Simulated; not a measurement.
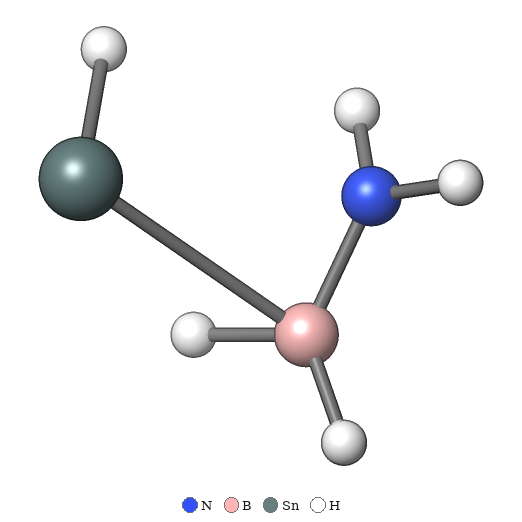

Charge +1, singlet. The computed structure is the end point of a PBE0-D4/def2-TZVP optimisation. No frequency run is at hand to confirm it as a minimum. Level of theory: RKS PBE0-D4/def2-TZVPP, core potentials on Sn.

Give the HOMO–LUMO gap at this level.

Answer. 4.70 eV.

What is the dispersion correction?

Answer. −10.8 kJ/mol.

Give the HOMO energy (Kohn–Sham orbital) at this level.

Answer. −12.72 eV.

The PBE0-D4/def2-TZVPP run behind this (8 atoms in its input) took 2.5 s on 2 threads of Arm Neoverse V2. The host was shared with other jobs. The program was a development build.
